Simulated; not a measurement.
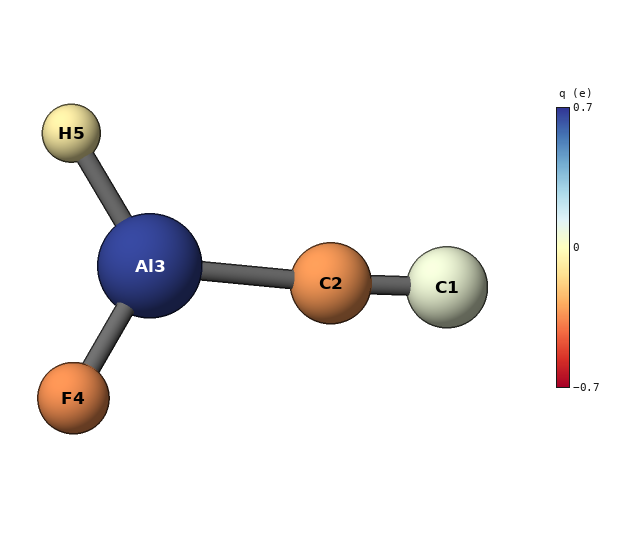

Atoms are coloured by their Mulliken charges. The species is neutral and a spin doublet. The geometry was computed by an optimisation with PBE0-D4/def2-TZVP. No frequency run is at hand to confirm it as a minimum. Level of theory: UKS PBE0-D4/def2-TZVP.

Q: Which atom carries the highest charge (most positive or least negative)?

A: Al3 (0.66 e).

Q: And the lowest?

A: F4 (−0.33 e).

Give the Mulliken charges atom by atom.

| atom | value (e) |
| --- | --- |
| C1 | 0.06 |
| C2 | −0.32 |
| Al3 | 0.66 |
| F4 | −0.33 |
| H5 | −0.07 |

Mulliken values depend strongly on the basis set and can even reverse the polarity of a bond.

Time and hardware: the PBE0-D4/def2-TZVP run behind this (5 atoms in its input) took 30 s (wall time) on 2 threads of Arm Neoverse V1. The host was shared, so the time is rough. The program was a development build.
